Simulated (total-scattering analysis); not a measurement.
# Neighbours in disordered V₄₆Fe₅₄

Disordered V₄₆Fe₅₄ at 1480 K, in a periodic box of 600 atoms; classical molecular dynamics, Finnis-Sinclair V-Fe potential (Mendelev, file VFe_mm.eam.fs of the LAMMPS distribution). The density is 6.93 g/cm³. All curves are averages over 8.0 ps. How it was made: 600 atoms placed at random at 6.26 g/cm³, melted at 2950 K for 8 ps, cooled at 50 K/ps.

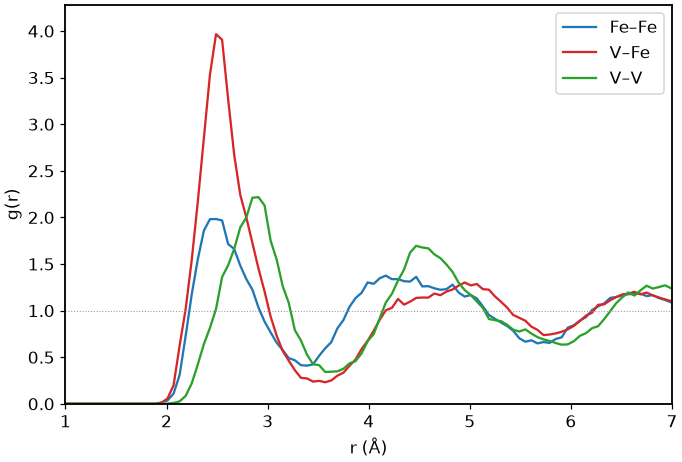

The Fe–Fe curve has its first peak at 2.44 Å and its first minimum at 3.38 Å. Counting up to there gives 5.43 Fe atoms around each Fe. g(r) doesn't fall to zero there (it stays at 0.43), so the count depends somewhat on where the shell is taken to end. Far out g(r) tends to 1, the average density: there is no long-range order. Where g is still large at the end of a shell, the count depends much on where that end is set.

| pair a–b | first peak (Å) | end of the first shell (Å) | g there | b around a | a around b |
| --- | --- | --- | --- | --- | --- |
| Fe–Fe | 2.44 | 3.38 | 0.43 | 5.43 | 5.43 |
| V–Fe | 2.51 | 3.52 | 0.24 | 8.41 | 7.26 |
| V–V | 2.93 | 3.66 | 0.35 | 6.23 | 6.23 |

Unless a measurement is named, the values are calculated.

Cost of the run (LAMMPS, dynamics of 51115 steps in all, V139Fe161, 600 atoms): 60 s of wall time on 1 thread of Arm Neoverse V1, shared host.
